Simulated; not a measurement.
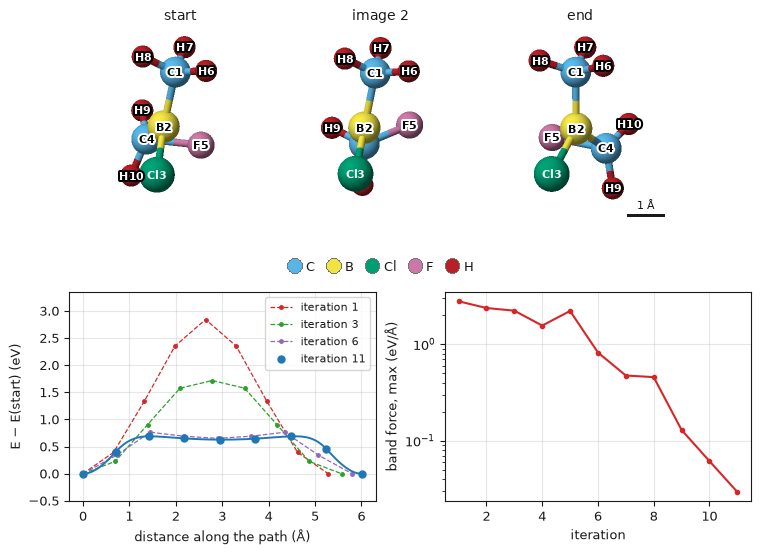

NEB run on C2H5BClF. Images are numbered from 0 (start) to 8 (end). The plot follows the band through its iterations. The picture is a ball-and-stick view, seen from a free direction.

Theory: RKS PBE-D4/STO-3G. Set-up: 7 movable images; climbing image; force threshold 0.03 eV/Å; iteration limit 60; starting path by straight interpolation.

Did the band converge, and can the barrier be trusted?

Answer. The run is converged, with reservations. The band converged in 11 iterations. The largest component of the band force went from 2.8 to 0.03 eV/Å. The climbing image converged on the top of the path. Its curvatures weren't checked. The straight starting path can push atoms close together and costs iterations. The first iteration put the highest image at 2.84 eV. The barrier is about 0.69 eV in both directions, with image 2 at the top; the ends have the same energy.

Limits of the set-up: STO-3G is a minimal basis, so the numbers are rough.

Time and hardware: the PBE-D4/STO-3G path search behind this (10 atoms in its input) took 58 s of wall time on one thread of AMD EPYC 9R45 (Zen 5), with a peak memory of 0.12 GiB. The host was shared, and the program was a development build.
